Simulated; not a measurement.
# Relaxation around Mn on the Li site in LiCl

Mn on the Li site in LiCl, a crystal with space group Fm3̄m: charge state +1, in a supercell of 64 atoms whose total spin moment was set to 5 μB. The atoms were relaxed with PBE+U.

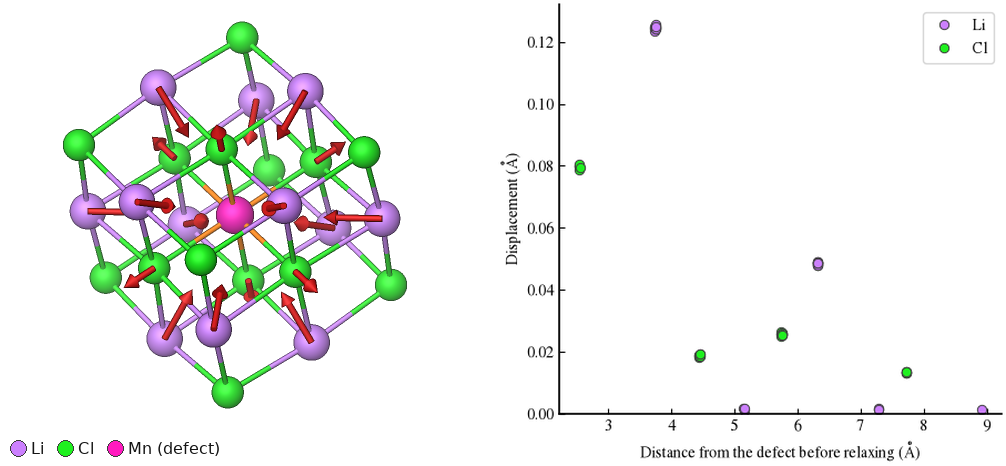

Left: the surroundings of the defect before relaxing, with arrows 12 times as long as the displacements. Right: how far each other atom moves.

The nearest neighbours of the Mn atom are six Cl. Their distance from it grows from 2.54 to 2.62 Å on average. The largest displacement of another atom is 0.13 Å; beyond 5.1 Å, half the shortest distance between a defect and its periodic image, no atom moves by more than 0.05 Å.

Measured cost: 53 s on 4 threads of Arm Neoverse V2, shared host (relaxation of atoms, from a saved state, PBE+U, spin-polarised, Li31MnCl32, 64 atoms, charge +1, k-mesh 1×1×1, cutoff 420 eV). The earlier runs whose files it reads are not counted.
